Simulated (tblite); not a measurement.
# Ti$_{9}$O$_{18}$: geometry relaxation (part 1 of 2)

System: Ti$_{9}$O$_{18}$.
Method: GFN2-xTB geometry optimisation, gas phase (tblite 0.8.0).

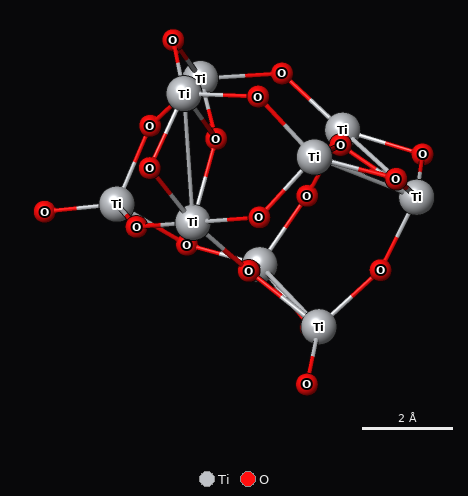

The structure as given in the input (ball-and-stick view, seen at a tilt). Sticks mark near contacts.

## The input
```
{"job": {"kind": "relax", "xc": "GFN2-xTB", "basis": "xTB"}, "charge": 0, "multiplicity": 1}
Ti     3.041000     1.643400     1.612800
Ti    -2.411000    -0.834200    -2.678700
Ti     2.383700    -1.703600     0.515000
Ti    -2.096400     2.440600    -1.011400
Ti     0.909700     2.257100    -1.071800
Ti    -0.437700     0.540300     1.767600
Ti     0.578100    -1.160200    -2.313800
Ti     0.066100    -2.416100     2.357900
Ti    -2.332000    -1.865100     0.157400
O      1.914900    -1.987400    -1.288600
O      2.414100     2.405800    -0.032000
O      4.314100     2.365400     2.643000
O     -1.429300    -2.982600     1.367300
O     -2.055600    -0.285800     1.098300
O      1.780400    -2.951600     1.819000
O     -0.540600     3.176100    -1.809500
O     -0.579000     1.711200     0.142300
O     -3.437000     3.238000    -0.141600
O     -2.450100     0.923300    -2.095400
O     -3.428500    -1.775300    -1.391500
O      1.001600     0.631100    -2.007500
O      0.581800    -1.037000     0.947200
O      3.278800    -0.160700     1.003600
O     -1.046200    -1.547200    -1.288800
O     -0.432400    -0.832600     3.183700
O     -0.819700    -1.152800    -3.629300
O      1.219300     1.375900     2.152100
```

The first line tells a small driver script what to run in tblite; the rest is the geometry in Å.

Run as:
```bash
OMP_NUM_THREADS=4 python <driver script> task.json out
```

## What the program printed
```
step      E/eV     max force
  0   -2410.42424    3.824
  1   -2411.95492    3.026
  2   -2413.56487    7.937
  3   -2414.64013    1.333
  4   -2415.10866    1.461
  5   -2415.97793    1.682
  6   -2416.25898    1.314
  7   -2416.65889    0.767
  8   -2416.71361    0.565
  9   -2416.82646    0.492
 10   -2416.87042    0.476
 11   -2416.92679    0.459
 12   -2416.97250    0.442
 13   -2417.02658    0.582
 14   -2417.07433    0.534
 15   -2417.11946    0.475
 16   -2417.16591    0.427
 17   -2417.21175    0.417
 18   -2417.25724    0.400
 19   -2417.30496    0.416
 20   -2417.35600    0.527
 21   -2417.40499    0.459
 22   -2417.44863    0.424
 23   -2417.48596    0.396
 24   -2417.51182    0.374
 25   -2417.53018    0.251
 26   -2417.54625    0.243
 27   -2417.56228    0.298
 28   -2417.57906    0.272
 29   -2417.59504    0.275
 30   -2417.60798    0.257
 31   -2417.61835    0.216
 32   -2417.62743    0.189
 33   -2417.63689    0.237
 34   -2417.64496    0.242
 35   -2417.65326    0.192
 36   -2417.66192    0.193
 37   -2417.67180    0.219
 38   -2417.68322    0.254
 39   -2417.69610    0.272
 40   -2417.70956    0.270
 41   -2417.72416    0.287
 42   -2417.74045    0.296
 43   -2417.75839    0.334
 44   -2417.77792    0.322
 45   -2417.79711    0.282
 46   -2417.81487    0.325
 47   -2417.83308    0.298
 48   -2417.85307    0.343
 49   -2417.87143    0.394
 50   -2417.88420    0.468
 51   -2417.90711    0.282
 52   -2417.92416    0.186
 53   -2417.93797    0.215
 54   -2417.95006    0.213
 55   -2417.96434    0.226
 56   -2417.98156    0.237
 57   -2417.99785    0.264
 58   -2418.01271    0.303
 59   -2418.02920    0.288
 60   -2418.04671    0.291
 61   -2418.06401    0.317
 62   -2418.07917    0.245
 63   -2418.09135    0.207
 64   -2418.10105    0.221
 65   -2418.11064    0.254
 66   -2418.12075    0.215
 67   -2418.13056    0.242
 68   -2418.13828    0.167
 69   -2418.14384    0.183
 70   -2418.15032    0.148
 71   -2418.15630    0.131
 72   -2418.16031    0.117
 73   -2418.16455    0.164
 74   -2418.16866    0.179
 75   -2418.17371    0.162
 76   -2418.17913    0.151
 77   -2418.18412    0.131
 78   -2418.18814    0.120
 79   -2418.19105    0.091
 80   -2418.19311    0.098
 81   -2418.19473    0.074
 82   -2418.19596    0.090
 83   -2418.19689    0.085
 84   -2418.19765    0.068
 85   -2418.19825    0.055
 86   -2418.19869    0.052
 87   -2418.19905    0.045
 88   -2418.19932    0.042
 89   -2418.19953    0.036
 90   -2418.19968    0.025
 91   -2418.19983    0.032
 92   -2418.20002    0.031
 93   -2418.20026    0.038
 94   -2418.20047    0.032
 95   -2418.20063    0.021
 96   -2418.20076    0.022
 97   -2418.20090    0.024
 98   -2418.20107    0.027
 99   -2418.20124    0.022
100   -2418.20139    0.026
101   -2418.20151    0.023
102   -2418.20162    0.023
103   -2418.20172    0.024
104   -2418.20179    0.017
```

## Trajectory as extended XYZ (Å, eV, eV/Å), 18 of the 24 frames kept, from step=0 to step=104
```
27
Properties=species:S:1:pos:R:3:forces:R:3 step=0 energy=-2410.42424
Ti    3.0410    1.6434    1.6128    0.4320   0.3970   1.0590
Ti   -2.4110   -0.8342   -2.6787    1.4520   1.5600   2.4390
Ti    2.3837   -1.7036    0.5150   -1.5680   2.5770   0.5630
Ti   -2.0964    2.4406   -1.0114   -0.8100  -0.0720   1.9830
Ti    0.9097    2.2571   -1.0718   -1.2030  -1.6820   1.6380
Ti   -0.4377    0.5403    1.7676    2.5030  -0.1600  -0.9970
Ti    0.5781   -1.1602   -2.3138   -0.6270   2.1570   2.2860
Ti    0.0661   -2.4161    2.3579   -0.3030   2.3610  -1.7770
Ti   -2.3320   -1.8651    0.1574    2.0130   2.4900   0.4340
O     1.9149   -1.9874   -1.2886   -0.2090   0.1890  -0.4210
O     2.4141    2.4058   -0.0320   -0.9970   0.4780  -1.0120
O     4.3141    2.3654    2.6430   -2.6360  -1.4370  -2.3690
O    -1.4293   -2.9826    1.3673   -0.0600   0.1410  -0.0900
O    -2.0556   -0.2858    1.0983   -0.5610  -1.3540  -0.8250
O     1.7804   -2.9516    1.8190   -0.1000  -0.0350   0.1970
O    -0.5406    3.1761   -1.8095    0.8790   0.2100   0.2760
O    -0.5790    1.7112    0.1423    0.2730  -0.2990   0.5560
O    -3.4370    3.2380   -0.1416    2.7170  -1.2690  -2.1270
O    -2.4501    0.9233   -2.0954   -0.3050  -1.5250  -0.7530
O    -3.4285   -1.7753   -1.3915    0.1200  -0.0660   0.0210
O     1.0016    0.6311   -2.0075   -0.1970  -1.0610  -0.3430
O     0.5818   -1.0370    0.9472    0.0830   0.1920  -0.7780
O     3.2788   -0.1607    1.0036   -0.3030  -1.9320  -0.5230
O    -1.0462   -1.5472   -1.2888    0.7180  -0.2450   0.5920
O    -0.4324   -0.8326    3.1837    0.2270  -0.9810  -0.2280
O    -0.8197   -1.1528   -3.6293    0.0170  -0.0860   0.0190
O     1.2193    1.3759    2.1521   -1.5530  -0.5470   0.1810
27
Properties=species:S:1:pos:R:3:forces:R:3 step=1 energy=-2411.95492
Ti    3.0471    1.6490    1.6279   -0.1030   0.0540   0.4200
Ti   -2.3903   -0.8119   -2.6439    1.2620   1.1420   2.0600
Ti    2.3613   -1.6668    0.5230   -1.4260   2.0200   0.3390
Ti   -2.1080    2.4396   -0.9831   -0.1720  -0.4370   1.3180
Ti    0.8925    2.2331   -1.0484   -1.1380  -1.4660   1.3290
Ti   -0.4019    0.5380    1.7533    2.1860  -0.1430  -0.8630
Ti    0.5692   -1.1293   -2.2811   -0.5750   1.6950   1.8720
Ti    0.0618   -2.3824    2.3325   -0.3110   1.7850  -1.5920
Ti   -2.3032   -1.8295    0.1636    1.6430   1.9720   0.2480
O     1.9119   -1.9847   -1.2946   -0.2250   0.3150  -0.2530
O     2.3999    2.4126   -0.0464   -0.9410   0.3180  -0.7220
O     4.2764    2.3449    2.6091   -2.0830  -1.1100  -1.8940
O    -1.4301   -2.9806    1.3660    0.0370   0.2540  -0.0680
O    -2.0636   -0.3051    1.0865   -0.3420  -1.0040  -0.7030
O     1.7789   -2.9521    1.8218   -0.1790   0.1820   0.1440
O    -0.5280    3.1791   -1.8056    0.7830   0.0600   0.4050
O    -0.5751    1.7069    0.1502    0.2420  -0.3840   0.5740
O    -3.3981    3.2198   -0.1720    2.0870  -0.8980  -1.6690
O    -2.4545    0.9015   -2.1061   -0.1950  -1.1180  -0.4730
O    -3.4268   -1.7763   -1.3912    0.2500   0.0630   0.0890
O     0.9988    0.6159   -2.0124   -0.2270  -0.8080  -0.1290
O     0.5830   -1.0343    0.9361    0.0820   0.4090  -0.7420
O     3.2745   -0.1883    0.9961   -0.3120  -1.4880  -0.3760
O    -1.0359   -1.5507   -1.2804    0.7450  -0.0980   0.6710
O    -0.4292   -0.8466    3.1805    0.2520  -0.7780  -0.3080
O    -0.8194   -1.1541   -3.6290    0.0270   0.0110   0.2010
O     1.1971    1.3681    2.1547   -1.3680  -0.5490   0.1250
27
Properties=species:S:1:pos:R:3:forces:R:3 step=3 energy=-2414.64013
Ti    2.9978    1.6276    1.6197   -0.9270  -0.5310  -0.7970
Ti   -2.3114   -0.7630   -2.5235    0.4730  -0.5670   0.3910
Ti    2.2677   -1.5568    0.5363   -0.8390  -0.1460  -0.4850
Ti   -2.0723    2.3802   -0.9285    0.4250  -0.7950  -0.0440
Ti    0.8226    2.1427   -0.9699   -0.4160  -0.6100   0.2710
Ti   -0.2792    0.5209    1.6970    0.2030  -0.5300  -0.4690
Ti    0.5310   -1.0419   -2.1691   -0.2380  -0.3160   0.4610
Ti    0.0422   -2.2826    2.2317   -0.2560  -0.2200  -0.8080
Ti   -2.2061   -1.7347    0.1638    0.2880  -0.3870  -0.3460
O     1.8967   -1.9613   -1.3077   -0.3510   0.6560   0.2050
O     2.3398    2.4301   -0.0881   -0.8340  -0.2000  -0.0050
O     4.1843    2.2973    2.5192   -0.8220  -0.3640  -0.8060
O    -1.4261   -2.9615    1.3615    0.2370   0.5570  -0.1690
O    -2.0801   -0.3415    1.0569    0.3760   0.7130   0.0510
O     1.7653   -2.9356    1.8295   -0.4640   0.8170  -0.1330
O    -0.4788    3.1798   -1.7769    0.5700  -0.4560   0.6930
O    -0.5608    1.6805    0.1875    0.1720  -0.6180   0.5160
O    -3.3115    3.1931   -0.2530    0.8300  -0.2120  -0.7150
O    -2.4671    0.8542   -2.1274    0.1200   0.6040   0.4260
O    -3.4078   -1.7694   -1.3840    0.6810   0.3590   0.2710
O     0.9868    0.5818   -2.0148   -0.1910   0.5610   0.6070
O     0.5858   -1.0019    0.8901   -0.1110   1.0890  -0.4990
O     3.2617   -0.2674    0.9774   -0.0430   0.1640   0.0920
O    -0.9870   -1.5545   -1.2355    0.7610   0.2320   0.8040
O    -0.4131   -0.8892    3.1608    0.2920   0.0310  -0.4730
O    -0.8174   -1.1511   -3.6121    0.0430   0.2560   0.7870
O     1.1252    1.3399    2.1660    0.0210  -0.0880   0.1740
27
Properties=species:S:1:pos:R:3:forces:R:3 step=4 energy=-2415.10866
Ti    2.9653    1.6104    1.5992   -0.5400  -0.3130  -0.5730
Ti   -2.2887   -0.7665   -2.4956    0.1860  -0.3090   0.0570
Ti    2.2356   -1.5405    0.5302   -0.3280  -0.2350  -0.4890
Ti   -2.0494    2.3499   -0.9238   -0.0100  -0.4500   0.0020
Ti    0.8029    2.1159   -0.9511   -0.1110  -0.3290   0.0940
Ti   -0.2551    0.5077    1.6783   -0.2100  -0.4430  -0.3250
Ti    0.5195   -1.0332   -2.1409    0.0630  -0.3340   0.1790
Ti    0.0346   -2.2684    2.1994   -0.1890  -0.4470  -0.4310
Ti   -2.1836   -1.7278    0.1555    0.0190  -0.3600  -0.0080
O     1.8882   -1.9463   -1.3067   -0.3810   0.6270   0.2370
O     2.3152    2.4302   -0.0959   -0.7730  -0.3050   0.0980
O     4.1620    2.2871    2.4954   -1.0180  -0.4690  -0.9370
O    -1.4215   -2.9489    1.3580    0.1830   0.5210  -0.2820
O    -2.0770   -0.3323    1.0551    0.4210   0.5570  -0.0780
O     1.7553   -2.9192    1.8289   -0.5320   0.8670  -0.2450
O    -0.4604    3.1726   -1.7604    0.4950  -0.5510   0.6870
O    -0.5556    1.6657    0.2028    0.1140  -0.6420   0.4860
O    -3.2912    3.1908   -0.2748    0.9770  -0.3580  -0.7510
O    -2.4680    0.8586   -2.1237    0.2200   0.4220   0.4240
O    -3.3934   -1.7622   -1.3783    0.7580   0.3210   0.2900
O     0.9821    0.5870   -2.0052   -0.2460   0.4720   0.6520
O     0.5842   -0.9780    0.8738   -0.1970   1.0810  -0.4330
O     3.2601   -0.2778    0.9761   -0.1670   0.1830   0.0440
O    -0.9656   -1.5514   -1.2142    0.6620   0.1860   0.7450
O    -0.4056   -0.8960    3.1498    0.2960   0.0620  -0.5250
O    -0.8163   -1.1463   -3.5962    0.0310   0.2350   0.8820
O     1.1145    1.3346    2.1717    0.2780   0.0100   0.2020
27
Properties=species:S:1:pos:R:3:forces:R:3 step=5 energy=-2415.97793
Ti    2.8527    1.5501    1.5216    0.4010   0.2460   0.0230
Ti   -2.2196   -0.7798   -2.4152   -0.7160   0.8950  -0.8900
Ti    2.1396   -1.4976    0.4981    1.4690  -0.2010  -0.2080
Ti   -1.9809    2.2471   -0.9116   -0.8510   0.4520   0.0650
Ti    0.7464    2.0305   -0.8940    0.7180   0.5460  -0.3000
Ti   -0.1964    0.4565    1.6142   -1.1080   0.8110   0.8000
Ti    0.4925   -1.0154   -2.0545    1.0920   0.2470  -0.7280
Ti    0.0077   -2.2405    2.0964    0.3340  -0.6530   0.9490
Ti   -2.1191   -1.7167    0.1366   -0.7660   0.1420   1.1510
O     1.8510   -1.8840   -1.2972   -0.2110   0.2810   0.2320
O     2.2196    2.4202   -0.1156   -0.2550  -0.4840   0.4210
O     4.0665    2.2437    2.3976   -1.1980  -0.5620  -1.0370
O    -1.4041   -2.8970    1.3367   -0.3130   0.0710  -0.6670
O    -2.0552   -0.2912    1.0454    0.3410  -0.2640  -0.5400
O     1.7082   -2.8446    1.8174   -0.6070   0.8040  -0.6120
O    -0.3920    3.1336   -1.6910    0.0940  -0.6440   0.4800
O    -0.5381    1.6022    0.2625   -0.2730  -0.3890   0.2590
O    -3.2062    3.1759   -0.3600    0.9570  -0.5460  -0.6100
O    -2.4630    0.8798   -2.1012    0.4810  -0.4840   0.2360
O    -3.3266   -1.7325   -1.3523    0.7920   0.0630   0.3600
O     0.9601    0.6139   -1.9573   -0.4040  -0.3860   0.4740
O     0.5713   -0.8757    0.8130   -0.0760   0.2580  -0.4960
O     3.2484   -0.3051    0.9717   -0.6570  -0.0610  -0.2520
O    -0.8840   -1.5385   -1.1297    0.0300  -0.2010   0.4110
O    -0.3742   -0.9149    3.1009    0.2340  -0.0290  -0.6500
O    -0.8124   -1.1260   -3.5215    0.0560   0.0920   0.9680
O     1.0960    1.3215    2.1962    0.4360  -0.0030   0.1630
27
Properties=species:S:1:pos:R:3:forces:R:3 step=7 energy=-2416.65889
Ti    2.7937    1.5191    1.4638   -0.5650  -0.4000  -0.3300
Ti   -2.2294   -0.7484   -2.4322   -0.2230   0.1190  -0.0290
Ti    2.1652   -1.4985    0.4689   -0.1640   0.1040   0.0410
Ti   -1.9635    2.2024   -0.9185    0.4390  -0.2300   0.0570
Ti    0.7549    2.0197   -0.8840    0.0420  -0.2010   0.2520
Ti   -0.2369    0.4788    1.6388   -0.0610   0.0650   0.5910
Ti    0.5307   -1.0050   -2.0598   -0.3590  -0.0450  -0.0610
Ti    0.0157   -2.2709    2.1025   -0.1320  -0.0170   0.1220
Ti   -2.1372   -1.7131    0.1808   -0.0910   0.4200  -0.1080
O     1.8301   -1.8400   -1.2784    0.6090  -0.2840  -0.1230
O     2.1689    2.3855   -0.0908    0.5790  -0.0520   0.4490
O     3.9718    2.2032    2.3039    0.0620   0.1430  -0.1810
O    -1.4152   -2.8718    1.2889   -0.1320  -0.4340   0.0590
O    -2.0250   -0.2720    1.0191   -0.2220   0.0550   0.1180
O     1.6523   -2.7603    1.7722    0.2530  -0.0910  -0.3550
O    -0.3582    3.0763   -1.6298   -0.3640   0.0530  -0.1410
O    -0.5478    1.5555    0.3019   -0.2750   0.5230  -0.2420
O    -3.1380    3.1566   -0.4228   -0.1980   0.2330  -0.1070
O    -2.4310    0.8767   -2.0711    0.1440  -0.0270  -0.0370
O    -3.2475   -1.7133   -1.3162    0.0380  -0.0420   0.1180
O     0.9280    0.6125   -1.9046   -0.0200  -0.0940  -0.0350
O     0.5728   -0.8098    0.7537    0.4690   0.1750  -0.0350
O     3.2104   -0.3077    0.9563    0.0910   0.2570  -0.1930
O    -0.8402   -1.5445   -1.0657    0.0510  -0.3120  -0.0490
O    -0.3468   -0.9201    3.0398   -0.0830   0.1530  -0.0020
O    -0.8034   -1.1087   -3.4269    0.2460   0.0400   0.0780
O     1.1138    1.3134    2.2174   -0.1330  -0.1110   0.1430
27
Properties=species:S:1:pos:R:3:forces:R:3 step=8 energy=-2416.71361
Ti    2.7885    1.5150    1.4601   -0.3670  -0.3270  -0.1960
Ti   -2.2365   -0.7442   -2.4375   -0.1230  -0.0380   0.0010
Ti    2.1691   -1.4992    0.4690   -0.2050   0.1080  -0.0310
Ti   -1.9611    2.2022   -0.9179    0.3670  -0.1690   0.0900
Ti    0.7589    2.0202   -0.8826    0.0540  -0.1650   0.2710
Ti   -0.2432    0.4832    1.6515    0.0250  -0.0140   0.3420
Ti    0.5294   -1.0060   -2.0651   -0.2880  -0.1570   0.0740
Ti    0.0154   -2.2746    2.1094   -0.1310  -0.0440  -0.0330
Ti   -2.1427   -1.7075    0.1831    0.0260   0.2500  -0.1830
O     1.8390   -1.8440   -1.2794    0.4980  -0.2060  -0.1710
O     2.1782    2.3830   -0.0821    0.4000  -0.0470   0.2990
O     3.9701    2.2041    2.2993   -0.0490   0.0710  -0.2500
O    -1.4184   -2.8786    1.2878   -0.0870  -0.3330   0.0920
O    -2.0271   -0.2721    1.0194   -0.2010   0.1670   0.1970
O     1.6545   -2.7597    1.7650    0.1990  -0.1220  -0.2780
O    -0.3644    3.0753   -1.6312   -0.2620   0.0140  -0.1160
O    -0.5530    1.5629    0.2982   -0.2220   0.4170  -0.0980
O    -3.1391    3.1583   -0.4250   -0.1210   0.1680  -0.1340
O    -2.4271    0.8751   -2.0708    0.1090   0.0660  -0.0240
O    -3.2451   -1.7140   -1.3135   -0.0260  -0.0090   0.0830
O     0.9267    0.6100   -1.9040   -0.0060  -0.0120  -0.0130
O     0.5798   -0.8076    0.7525    0.3130   0.3080   0.0330
O     3.2098   -0.3029    0.9528    0.1210   0.2380  -0.1840
O    -0.8405   -1.5498   -1.0663    0.0800  -0.2830   0.0070
O    -0.3477   -0.9173    3.0383   -0.1040   0.1630   0.0370
O    -0.7996   -1.1080   -3.4234    0.1960   0.0540   0.0220
O     1.1141    1.3121    2.2197   -0.1970  -0.0950   0.1620
27
Properties=species:S:1:pos:R:3:forces:R:3 step=16 energy=-2417.16591
Ti    2.6954    1.4184    1.4619    0.1600   0.2520  -0.1370
Ti   -2.2833   -0.7392   -2.5198    0.0300   0.0230   0.2910
Ti    2.1486   -1.4315    0.3676   -0.0810   0.0890   0.0740
Ti   -1.9216    2.1919   -0.8812   -0.0360   0.0940   0.0140
Ti    0.7632    1.9900   -0.8041   -0.0400  -0.2300   0.1710
Ti   -0.3085    0.5204    1.7206    0.3930  -0.1390   0.0920
Ti    0.5308   -1.0795   -1.9931   -0.3440  -0.0940  -0.1310
Ti   -0.0088   -2.3289    2.0879   -0.1500  -0.2270  -0.0370
Ti   -2.0981   -1.6572    0.1892    0.0130  -0.1140  -0.2620
O     1.9752   -1.8579   -1.3828   -0.0810  -0.0020  -0.0370
O     2.2062    2.3475   -0.0522    0.0370  -0.0780   0.2300
O     3.9131    2.2094    2.1415   -0.0060  -0.0840   0.1710
O    -1.4740   -2.9128    1.3254   -0.2090  -0.0190   0.0540
O    -2.0699   -0.2419    1.0692    0.1960   0.0200  -0.2510
O     1.6024   -2.7466    1.5914    0.0910   0.1190  -0.1360
O    -0.3399    2.9933   -1.6355   -0.2040   0.1400  -0.1340
O    -0.6251    1.7236    0.4505   -0.1900   0.3320  -0.1790
O    -3.1202    3.2072   -0.5694   -0.0210  -0.0260  -0.0990
O    -2.3478    0.8615   -2.0615    0.0690   0.0150   0.1140
O    -3.2291   -1.6538   -1.2938    0.3360   0.0560  -0.1210
O     0.8691    0.5533   -1.7903   -0.1770  -0.1050   0.0540
O     0.6784   -0.5453    0.6913    0.0900   0.1490  -0.0320
O     3.2773   -0.2952    0.8102    0.0290  -0.0290   0.1530
O    -0.7126   -1.7698   -0.9294   -0.0040   0.0050  -0.0590
O    -0.3905   -0.9636    2.9900    0.0830   0.1010   0.0690
O    -0.7677   -1.1017   -3.3553   -0.0370  -0.2160   0.1470
O     1.0254    1.3242    2.3788    0.0520  -0.0350  -0.0190
```

Time and hardware: the GFN2-xTB geometry optimisation behind this (27 atoms in its input) took 7.8 s of wall time on 4 threads of Arm Neoverse N1, with a peak memory of 0.16 GiB. The host was shared with other jobs, which can slow a run.
